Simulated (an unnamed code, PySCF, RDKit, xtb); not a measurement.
# CHMgSi: from the formula to a structure, part 2 of 2

Task: start from the formula CHMgSi (odd number of electrons), draw up candidate structures, narrow them down in stages, and characterise the one that lies lowest at 298.15 K.

xtb, the unnamed code and PySCF; isolated molecules.

## 12. Density, orbitals and dipole (PBE0/def2-TZVPD)

File input.yaml:

```yaml
crystal:
  periodic: [false, false, false]
  atoms:
    - {symbol: C, position_ang: [-0.289851, 2.088657, 1.561051]}
    - {symbol: Mg, position_ang: [1.871355, 2.516864, 1.778926]}
    - {symbol: Si, position_ang: [-0.165271, 1.679874, -0.070086]}
    - {symbol: H, position_ang: [-0.682529, 2.288211, 2.573175]}
basis:
  gaussian: {orbitals: def2-TZVPD}
magnetization: {spin_polarized: true, initial_magnetization: 1}
hamiltonian: {xc: pbe0}
output: {forces: true, orbitals: {seedname: orbitals}}
```

Run with:

```console
$ dft run input.yaml --threads 1 --pin off --max-ram 2610MiB --events-out events.jsonl --progress --plain --runs-dir runs
```

The program printed, shortened:

```text
Warning: RAYON_NUM_THREADS=1 ignored (pool sized by the plan → 1); use --threads N
Functional definition: PBE0
  name "PBE0"
[...]
829 factors; their error is unknown
[...]
mean field -14365.65807574 eV, -527.9281968906 hartree, gradient 2.7e-5 eV, S^2 0.753174; 2 other end points of the search recorded, 0 dependent functions left out
[...]
reference -14365.65810700 eV, -527.9281980396 hartree; 17, 16 occupied and 107, 108 virtual orbitals, 829 factors
Total energy: -14365.65810700 eV, -527.9281980396 hartree
Atom 0 at    -0.289851     2.088657     1.561051 Å, force     0.061434    -0.113906    -0.471890 eV/Å
Atom 1 at     1.871355     2.516864     1.778926 Å, force    -0.290667    -0.070893    -0.079744 eV/Å
Atom 2 at    -0.165271     1.679874    -0.070086 Å, force    -0.006634     0.292103     1.111957 eV/Å
Atom 3 at    -0.682529     2.288211     2.573175 Å, force     0.235866    -0.107304    -0.560323 eV/Å
Dipole moment:     0.271604     0.095705     0.186232 e Å
```

Run time: 6.3 s. Hardware: 1 thread of Arm Neoverse V2, shared host.

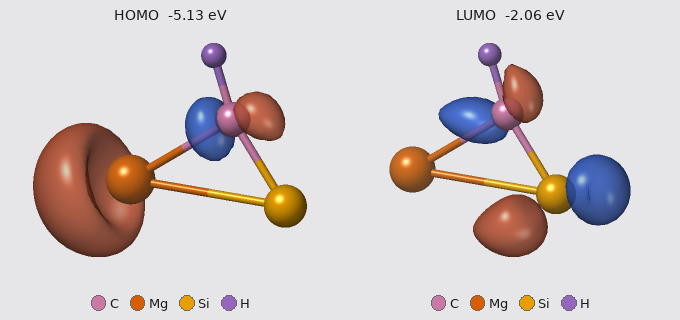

Frontier orbitals of this run (spin up), surfaces at ±0.2 Å^-3/2.

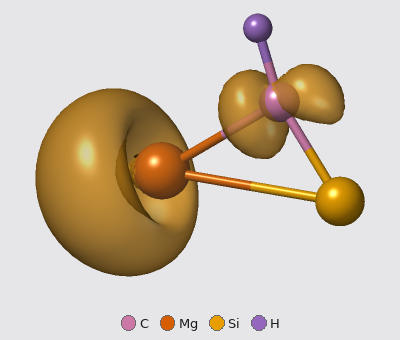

Spin density, surfaces at ±0.03 e/Å³.

## 13. Frequencies after a tight-binding relaxation (GFN2-xTB)

File start.xyz:

```xyz
4
c347b
C     -0.289851     2.088657     1.561051
Mg     1.871355     2.516864     1.778926
Si    -0.165271     1.679874    -0.070086
H     -0.682529     2.288211     2.573175
```

Run with:

```console
$ xtb start.xyz --gfn 2 --ohess tight --uhf 1
```

The program printed, shortened:

```text
* xtb version 6.7.1
[...]
          :  # basis functions                  25          :
[...]
          :  # electrons                        11          :
[...]
          :  Hamiltonian                  GFN2-xTB          :
[...]
          :  net charge                          0          :
          :  unpaired electrons                  1          :
[...]
   *** convergence criteria satisfied after 21 iterations ***
[...]
   *** GEOMETRY OPTIMIZATION CONVERGED AFTER 12 ITERATIONS ***
[...]
   *** convergence criteria satisfied after 3 iterations ***
[...]
         ::                     SUMMARY                     ::
         :::::::::::::::::::::::::::::::::::::::::::::::::::::
         :: total energy              -4.760381270381 Eh    ::
         :: gradient norm              0.000019799859 Eh/a0 ::
         :: HOMO-LUMO gap              1.220521459389 eV    ::
         ::.................................................::
         :: SCC energy                -4.818780976625 Eh    ::
         :: -> isotropic ES            0.022908700154 Eh    ::
         :: -> anisotropic ES          0.008206594852 Eh    ::
         :: -> anisotropic XC         -0.009886212028 Eh    ::
         :: -> dispersion             -0.002112965156 Eh    ::
         :: repulsion energy           0.058399706244 Eh    ::
         :: add. restraining           0.000000000000 Eh    ::
         :: total charge               0.000000000000 e     ::
         :::::::::::::::::::::::::::::::::::::::::::::::::::::
[...]
         6        1.0000           -0.2165806              -5.8935 (HOMO)
         7                         -0.1717277              -4.6729 (LUMO)
[...]
     #   Z          covCN         q      C6AA      α(0)
     1   6          2.572    -0.358    38.333    10.122
     2  12          1.612     0.193   115.840    25.445
Molecule has the following symmetry elements: (sigma)
It seems to be the Cs point group
     3  14          1.739     0.178   195.312    29.704
     4   1          0.925    -0.013     3.295     2.839
[...]
          | TOTAL ENERGY               -4.760381270281 Eh   |
          | TOTAL ENTHALPY             -4.742494675480 Eh   |
          | TOTAL FREE ENERGY          -4.774721947326 Eh   |
          | GRADIENT NORM               0.000019911258 Eh/α |
[...]
```

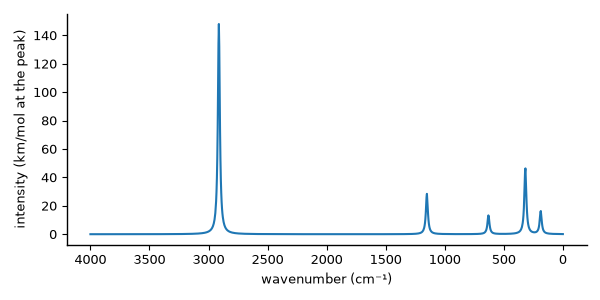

Harmonic infrared spectrum, unscaled, lines broadened by 10 cm⁻¹.

## 14. Electronic excitations (TD-CAM-B3LYP/def2-SVPD)

start.xyz: that of step 13 with these lines changed.

```diff
@@ -1,3 +1,3 @@
 4
-c347b
+CHMgSi
 C     -0.289851     2.088657     1.561051
```

File job.py:

```python
from pyscf import gto, dft, tdscf

molecule = gto.M(
    atom='start.xyz',
    basis='def2-svpd',
    spin=1,
    verbose=3,
    max_memory=1860,
)

mf = dft.UKS(molecule, xc='cam-b3lyp')
mf = mf.density_fit(auxbasis='def2-universal-jkfit')
mf.max_cycle = 100
mf.grids.level = 2
mf.kernel()
if not mf.converged:
    mf = mf.newton().run(mf.mo_coeff, mf.mo_occ)

energy = mf.e_tot
print(f'total energy: {energy:.8f} hartree')

td = tdscf.TDA(mf)
td.nstates = 5
td.kernel()
td.analyze()
roots = td.e * 27.211386
osc = td.oscillator_strength()
print('state   eV      nm      f')
for i, (w, f) in enumerate(zip(roots, osc), 1):
    print('%3d %9.4f %8.1f %9.5f' % (i, w, 1239.842 / w, f))
```

Run with:

```console
$ OMP_NUM_THREADS=1 python job.py
```

The program printed:

```text
WARN: HOMO -0.147917275074391 >= LUMO -0.147917275074389

converged SCF energy = -527.967764474831  <S^2> = 0.7540331  2S+1 = 2.004029
total energy: -527.96776447 hartree
Excitation energies (eV)
[1.95421982 2.59717432 2.70537393 2.9613822  3.08799697]

** Excitation energies and oscillator strengths **
state   eV      nm      f
  1    1.9542    634.4   0.02343
  2    2.5972    477.4   0.00007
  3    2.7054    458.3   0.00017
  4    2.9614    418.7   0.00004
  5    3.0880    401.5   0.13046
```

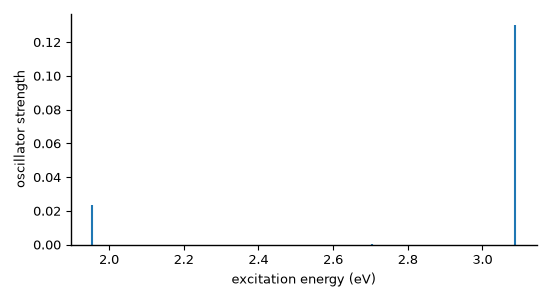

Vertical excitations as sticks.

The roots found:

| excited state | energy (eV) | strength |
| --- | --- | --- |
| 1 | 1.954 | 0.0234 |
| 2 | 2.597 | 0.0001 |
| 3 | 2.705 | 0.0002 |
| 4 | 2.961 | 0.0000 |
| 5 | 3.088 | 0.1305 |

## 15. The cation at the same geometry (PBE0/def2-TZVPD)

input.yaml: that of step 12 with these lines changed.

```diff
@@ -8,5 +8,6 @@
 basis:
-  gaussian: {orbitals: def2-TZVPD}
-magnetization: {spin_polarized: true, initial_magnetization: 1}
-hamiltonian: {xc: pbe0}
-output: {forces: true, orbitals: {seedname: orbitals}}
+  gaussian:
+    orbitals: def2-TZVPD
+total_charge: 1
+hamiltonian:
+  xc: pbe0
```

Run with:

```console
$ dft run input.yaml --threads 1 --pin off --max-ram 2610MiB --events-out events.jsonl --progress --plain --runs-dir runs
```

The program printed:

```text
Warning: RAYON_NUM_THREADS=1 ignored (pool sized by the plan → 1); use --threads N
Functional definition: PBE0
  name "PBE0"
  parameter a = 0.25
  parameter kappa = 0.804
  parameter beta = 0.06672455060314922
  exchange = (1 - a)*pbe_x(kappa = kappa, mu = beta*pi^2/3) + a*exact_x
  correlation = pbe_c(beta = beta)
829 factors; their error is unknown
mean field evaluation 1: about -14332.0833 eV, gradient 1.0e2 eV
mean field evaluation 2: about -14234.1894 eV, gradient 1.4e2 eV
mean field evaluation 4: about -14358.1002 eV, gradient 1.3e1 eV
mean field evaluation 8: about -14358.6541 eV, gradient 2.4e-1 eV
mean field evaluation 16: about -14358.7002 eV, gradient 8.8e-5 eV
mean field -14358.70020068 eV, -527.6724996986 hartree, gradient 1.0e-5 eV, S^2 0.000000; 0 other end points of the search recorded, 0 dependent functions left out
reference -14358.70024444 eV, -527.6725013066 hartree; 16, 16 occupied and 108, 108 virtual orbitals, 829 factors
Total energy: -14358.70024444 eV, -527.6725013066 hartree
```

It took 2.2 s on 1 thread of Arm Neoverse V2, shared host.

Difference from the parent: 6.96 eV. Only this spin of the product was run; a higher spin can lie lower.

## 16. The anion at the same geometry (PBE0/def2-TZVPD)

File input.yaml:

```yaml
crystal:
  periodic: [false, false, false]
  atoms:
    - symbol: C
      position_ang: [-0.289851, 2.088657, 1.561051]
    - symbol: Mg
      position_ang: [1.871355, 2.516864, 1.778926]
    - symbol: Si
      position_ang: [-0.165271, 1.679874, -0.070086]
    - symbol: H
      position_ang: [-0.682529, 2.288211, 2.573175]
basis:
  gaussian: {orbitals: def2-TZVPD}
total_charge: -1
magnetization: {spin_polarized: false}
hamiltonian: {xc: {name: PBE0}}
scf: {lower_state_search: "off"}
```

Run with:

```console
$ dft run input.yaml --threads 1 --pin off --max-ram 2610MiB --events-out events.jsonl --progress --plain --runs-dir runs
```

The program printed, shortened:

```text
Warning: RAYON_NUM_THREADS=1 ignored (pool sized by the plan → 1); use --threads N
Functional definition: PBE0
  name "PBE0"
[...]
829 factors; their error is unknown
[...]
mean field -14366.71697353 eV, -527.9671106668 hartree, gradient 5.2e-6 eV, S^2 0.000000; 0 other end points of the search recorded, 0 dependent functions left out
reference -14366.71700236 eV, -527.9671117262 hartree; 17, 17 occupied and 107, 107 virtual orbitals, 829 factors
Total energy: -14366.71700236 eV, -527.9671117262 hartree
Checks for a lower state left out: stability, starts, cluster_reference, orbital_swaps, neighbouring_geometries, increment
```

It took 1.5 s on 1 thread of Arm Neoverse V2, shared host.

Parent less the species with the added electron: 1.06 eV.

## 17. The quartet at the same geometry (PBE0/def2-TZVPD)

File input.yaml:

```yaml
crystal:
  periodic: [false, false, false]
  atoms:
    - {symbol: C, position_ang: [-0.289851, 2.088657, 1.561051]}
    - {symbol: Mg, position_ang: [1.871355, 2.516864, 1.778926]}
    - {symbol: Si, position_ang: [-0.165271, 1.679874, -0.070086]}
    - {symbol: H, position_ang: [-0.682529, 2.288211, 2.573175]}
basis:
  gaussian:
    orbitals: def2-TZVPD
magnetization:
  spin_polarized: true
  initial_magnetization: 3
hamiltonian:
  xc: pbe0
```

Run with:

```console
$ dft run input.yaml --threads 1 --pin off --max-ram 2610MiB --events-out events.jsonl --progress --plain --runs-dir runs
```

The program printed:

```text
Warning: RAYON_NUM_THREADS=1 ignored (pool sized by the plan → 1); use --threads N
Functional definition: PBE0
  name "PBE0"
  parameter a = 0.25
  parameter kappa = 0.804
  parameter beta = 0.06672455060314922
  exchange = (1 - a)*pbe_x(kappa = kappa, mu = beta*pi^2/3) + a*exact_x
  correlation = pbe_c(beta = beta)
829 factors; their error is unknown
mean field evaluation 1: about -14348.8791 eV, gradient 5.0e1 eV
mean field evaluation 2: about -14285.5754 eV, gradient 8.5e1 eV
mean field evaluation 4: about -14361.8841 eV, gradient 8.1e0 eV
mean field evaluation 8: about -14362.4586 eV, gradient 7.2e-1 eV
mean field evaluation 16: about -14362.5366 eV, gradient 1.5e-1 eV
mean field evaluation 32: about -14362.7300 eV, gradient 1.4e0 eV
mean field evaluation 64: about -14363.0546 eV, gradient 4.0e0 eV
mean field -14363.22929193 eV, -527.8389407320 hartree, gradient 6.0e-6 eV, S^2 3.760501; 5 other end points of the search recorded, 0 dependent functions left out
reference -14363.22932557 eV, -527.8389419682 hartree; 18, 15 occupied and 106, 109 virtual orbitals, 829 factors
Total energy: -14363.22932557 eV, -527.8389419682 hartree
```

It took 20 s on 1 thread of Arm Neoverse V2, shared host.

It lies 2.43 eV above the doublet.

## 18. Stability of the SCF solution (PBE0/def2-SVP)

File input.xyz:

```xyz
4
CHMgSi
C     -0.289851     2.088657     1.561051
Mg     1.871355     2.516864     1.778926
Si    -0.165271     1.679874    -0.070086
H     -0.682529     2.288211     2.573175
```

File run.py:

```python
from pyscf import gto, dft

system = gto.M(
    atom='input.xyz',
    spin=1,
    max_memory=1860,
    verbose=3,
    basis='def2-svp',
)

mf = dft.UKS(system, xc='pbe0')
mf = mf.density_fit(auxbasis='def2-universal-jkfit')
mf.grids.level = 3
mf.max_cycle = 100
mf.kernel()
if not mf.converged:
    mf = mf.newton().run(mf.mo_coeff, mf.mo_occ)

etot = mf.e_tot
print('Final energy', etot)
mo_i, mo_e, stable_i, stable_e = mf.stability(internal=True, external=True, return_status=True)
print('stable: internal', stable_i, 'external', stable_e)
```

Run with:

```console
$ OMP_NUM_THREADS=1 python run.py
```

The program printed:

```text
WARN: HOMO -0.143560465068442 >= LUMO -0.143560465068442

converged SCF energy = -527.713311037899  <S^2> = 0.75283125  2S+1 = 2.0028292
Final energy -527.7133110378986
<class 'pyscf.df.df_jk.DFUKS'> wavefunction is stable in the internal stability analysis
<class 'pyscf.df.df_jk.DFUKS'> wavefunction is stable in the real -> complex stability analysis
<class 'pyscf.df.df_jk.DFUKS'> wavefunction has an UHF/UKS -> GHF/GKS instability
stable: internal True external False
```

The stability test raises a flag; for an open shell a flag towards a general spinor solution can be the free rotation of the spin.

## 19. Outcome

What follows sums up all 2 parts.

| quantity | value |
| --- | --- |
| lowest structure found | [CH]1=[Si][Mg]1, doublet, Cs |
| next finalist | [C]1[MgH][Si]1 ‡, doublet, 35.7 kcal/mol higher in G |
| share at equilibrium, among the finalists | 100.0 % |
| funnel | 28 starts, 5 minima at GFN2-xTB, 5 screening runs, 3 relaxed, 2 ranked |
| harmonic wavenumbers, lowest and highest (PBE-D3(BJ)/def2-SVP) | 142 and 3133 cm⁻¹ |
| rotational constants, same geometry | 0.8201, 0.1554, 0.1306 cm⁻¹ |
| dipole moment (PBE0/def2-TZVPD) | 1.65 D |
| HOMO energy (highest over α and β) (PBE0/def2-TZVPD) | -5.13 eV |
| LUMO energy (lowest over α and β) (PBE0/def2-TZVPD) | -2.45 eV |
| lowest excitation (TD-CAM-B3LYP/def2-SVPD) | 1.95 eV (f = 0.023) |
| strongest of the states computed, same level | 3.09 eV (f = 0.130) |
| vertical ionisation energy (to the singlet cation) | 6.96 eV |
| vertical electron affinity | 1.06 eV |
| vertical quartet less doublet | +2.43 eV |

What this shows: The lowest structure found is `[CH]1=[Si][Mg]1`. The margin of 35.7 kcal/mol over the next finalist is beyond the usual error of the last level; it says nothing of structures that weren't ranked. GFN2-xTB, HF/STO-3G, r2SCAN-D4/def2-SVP, PBE-D3(BJ)/def2-SVP, HF/def2-TZVPP and MP2/def2-TZVPP already put its bonding pattern lowest among the structures in one piece. A large T1 diagnostic among the finalists warns that one reference determinant may not suffice. It concerns: the finalist [C]1[MgH][Si]1 ‡ (doublet). The stability test raises a flag; for an open shell a flag towards a general spinor solution can be the free rotation of the spin. The search is not exhaustive (a finite list of starts, one conformer a finalist), so a lower isomer can't be ruled out.

‡ marks the bonded skeleton alone, with all bonds drawn single: no Lewis structure was assigned that passes a check against the bond lengths.
